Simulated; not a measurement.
How methods differ on SiH2OF (SMILES O[SiH]F)

SiH2OF: 5 atoms, total charge 0, spin state doublet. SMILES: `O[SiH]F`. The coordinates come from a PBE0-D4/def2-TZVP relaxation. This is one conformer, not always the lowest.

```xyz
5

O    -0.6152   -0.8846   -0.2763
Si    0.2839    0.2457    0.4931
F     0.2070    1.6465   -0.2831
H    -1.5645   -0.7651   -0.3380
H     1.6888   -0.2426    0.4044
```

Each level gives the energy change with the O1–Si2 bond stretched from 1.636 to 2.046 Å (eV). The values are calculated.

```json
{"level": "U-revPBE/STO-3G", "kind": "GGA", "program": "unnamed code", "value (eV)": "0.78", "less FCI/STO-3G": "-0.30", "CPU time (all runs)": "4.2 s"}
{"level": "UPBE/STO-3G", "kind": "GGA", "program": "unnamed code", "value (eV)": "0.86", "less FCI/STO-3G": "-0.22", "CPU time (all runs)": "4 s"}
{"level": "U-r2SCAN0/STO-3G", "kind": "hybrid meta-GGA", "program": "unnamed code", "value (eV)": "1.25", "less FCI/STO-3G": "+0.17", "CPU time (all runs)": "11 s"}
{"level": "UBHLYP/STO-3G", "kind": "global hybrid", "program": "unnamed code", "value (eV)": "1.33", "less FCI/STO-3G": "+0.25", "CPU time (all runs)": "4.4 s"}
{"level": "UCAM-B3LYP/STO-3G", "kind": "range-separated hybrid", "program": "unnamed code", "value (eV)": "1.22", "less FCI/STO-3G": "+0.14", "CPU time (all runs)": "5.3 s"}
{"level": "RPA@PBE/STO-3G", "kind": "RPA", "program": "unnamed code", "value (eV)": "0.85", "less FCI/STO-3G": "-0.23", "CPU time (all runs)": "5.4 s"}
{"level": "UCCSDT(Q)/STO-3G", "kind": "coupled cluster or CI", "program": "unnamed code", "value (eV)": "1.08", "less FCI/STO-3G": "0.00", "CPU time (all runs)": "4.1 s"}
{"level": "UCCSDT/STO-3G", "kind": "coupled cluster or CI", "program": "unnamed code", "value (eV)": "1.09", "less FCI/STO-3G": "+0.01", "CPU time (all runs)": "3 s"}
{"level": "FCI/STO-3G", "kind": "exact in the basis", "program": "unnamed code", "value (eV)": "1.08", "less FCI/STO-3G": "0.00", "CPU time (all runs)": "37 s"}
```

FCI/STO-3G is exact within its basis and frozen core, so for wave-function methods in that basis the difference is their error; functionals converge differently with the basis, so for them it is only a difference. The first shape isn't each level's own minimum. The values span 0.78 to 1.33 eV. Spin contamination of the reference (⟨S²⟩ at least 0.1 too high) touches UCCSDT(Q)/STO-3G, UCCSDT/STO-3G. All rows use very small basis sets, so even the best lies far from the true value. CPU times are rough (shared hosts): they show what a rung costs within a factor of a few.

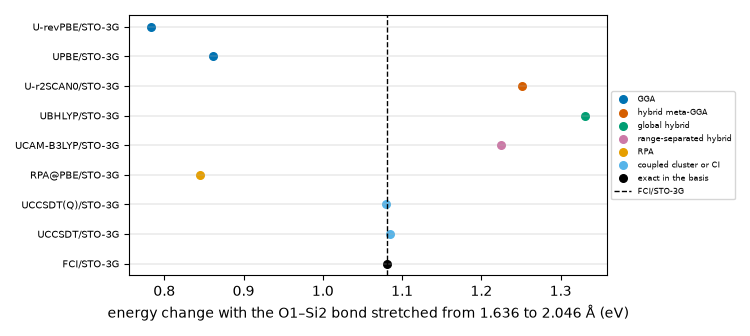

The values of the table, level by level.

Hardware used for the timed runs behind this: one thread of Arm Neoverse V1. The machines were shared, and the program was a development build.
